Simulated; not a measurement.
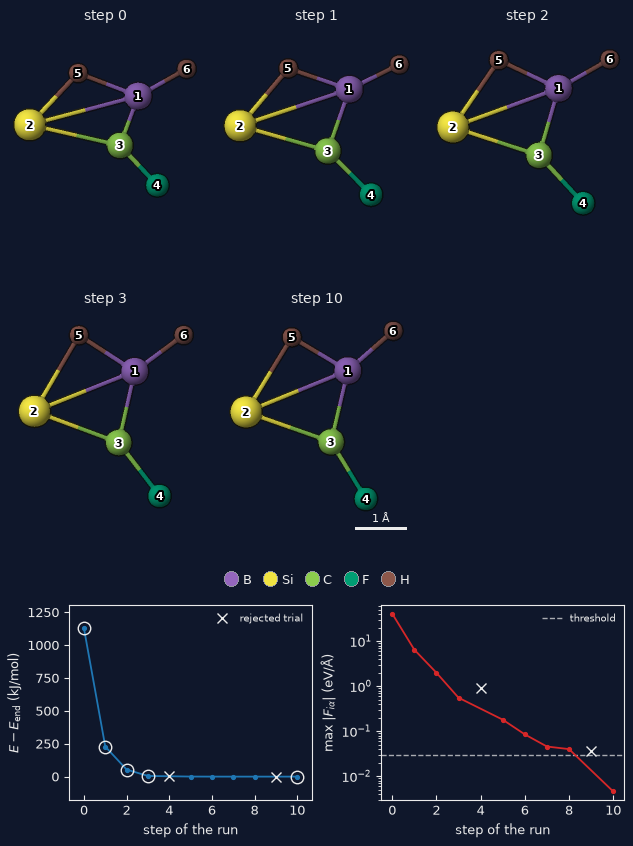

Frames of a relaxation of CH$_{2}$BFSi, marked on the history of the run. Style: ball-and-stick. Shown face on.



These are results of an electronic-structure code, RKS PBE-D4/def2-SVP, not measurements.

Input file:
```yaml
crystal:
  periodic: [false, false, false]
  atoms:
    - {symbol: B, position_ang: [-0.051308, 0.521286, 0.192452]}
    - {symbol: Si, position_ang: [-0.719564, -1.130957, -1.175540]}
    - {symbol: C, position_ang: [0.377868, -0.438163, 0.143348]}
    - {symbol: F, position_ang: [1.210843, -0.631200, 0.815275]}
    - {symbol: H, position_ang: [-0.891267, 0.201287, -0.721885]}
    - {symbol: H, position_ang: [0.073429, 1.477747, 0.746350]}
basis:
  gaussian: {orbitals: def2-SVP}
hamiltonian: {xc: pbe, dispersion: d4}
relax: {f_tol: 0.03, max_steps: 250}
```

Launched with:
```bash
dft run in.yaml --threads 2 --pin off --events-out ev --progress --plain --max-ram 4352MiB
```

What happens along the run?

Answer. F4 moves most after the best rigid fit: 0.61 Å. By element the largest moves are F 0.61 Å, H 0.43 Å, C 0.27 Å, B 0.17 Å, Si 0.14 Å. Among the contacts that change: B1–F4 1.819 → 2.583 Å, B1–C3 1.052 → 1.463 Å, Si2–H5 1.418 → 1.752 Å, C3–F4 1.087 → 1.328 Å. Among the angles between lasting bonds that change: H5–B1–H6 130.0° → 108.4°, B1–H5–Si2 112.5° → 91.1°, B1–C3–F4 116.5° → 135.4°. The energy falls by 1127.3 kJ/mol in 8 accepted moves (10 points after the start). Largest force component: 41 eV/Å at the start, 0.0046 eV/Å at the end. The line search rejected the trial steps at points 4, 9 of the run, counted from 0. From step 0 to 1: F4 moves most (0.19 Å), energy −898.8 kJ/mol. From step 1 to 2: F4 moves most (0.17 Å), energy −174.7 kJ/mol. From step 2 to 3: F4 moves most (0.20 Å), energy −48.8 kJ/mol. From step 3 to 10: F4 moves most (0.10 Å), energy −5.01 kJ/mol.

Timing: a run of the calculation behind this (6 atoms in its input) needed 12 s on 2 threads of Arm Neoverse V2. The host was shared with other jobs. The program was a development build.
